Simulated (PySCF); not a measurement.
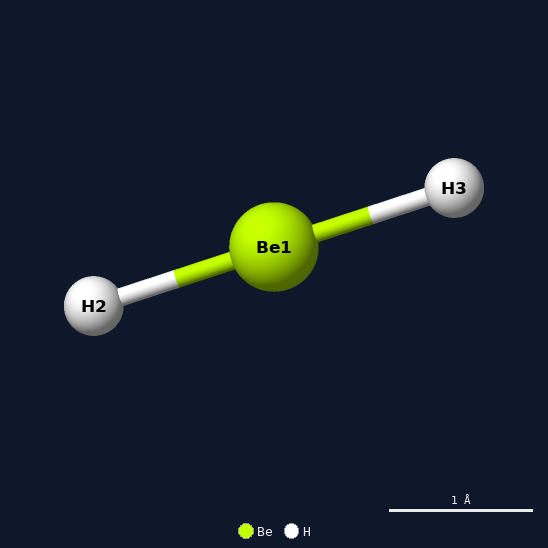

Numbered structure. Computed geometry: PBE0-D3(BJ)/def2-SVP optimisation. No frequency run is at hand to confirm it as a minimum.

What are the angles H2–Be1–H3?

| angle | degrees |
| --- | --- |
| H2–Be1–H3 | 180.0 |

The PBE0-D3(BJ)/def2-SVP geometry optimisation behind this (3 atoms in its input) took 0.66 s on one thread of Intel Xeon Platinum 8581C, with a peak memory of 0.21 GiB. The host was shared, so the time is rough.
